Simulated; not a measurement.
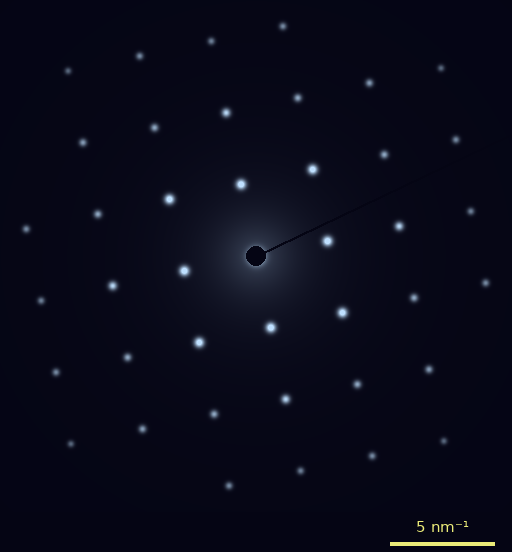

Computed electron diffraction pattern, 200 kV, single scattering only, B = 1 Å².

It belongs to ThNF, space group P4/nmm (No. 129), a = 3.99 Å, c = 6.00 Å. Structure: the end point of a relaxation at fixed volume with the program, DFT PBEsol, scalar-relativistic, plane waves, PAW; the starting structure was generated, so it need not be a known form of this composition.

### Measure the pattern against the scale bar and name the zone.

The spots form a square net with both shortest vectors at d = 2.82 Å, 90.0° apart. They index as 1 -1 0 and 1 1 0, so the zone axis is [001].

### List the strongest reflections.

Strongest reflections with d > 0.87 Å, one of each family (|F|² from tabulated Gaussian fits of the electron scattering factors, times a small damping for the curvature of the Ewald sphere):

```csv
hkl,d (Å),I (strongest = 100)
1 1 0,2.824,100
2 0 0,1.997,92
2 2 0,1.412,40
3 1 0,1.263,17
4 0 0,0.998,13
4 2 0,0.893,9
```

Time and hardware: the PBEsol fixed-volume relaxation behind this (6 atoms in its input) took 17 s on 4 threads (processor not recorded). The program was a development build.
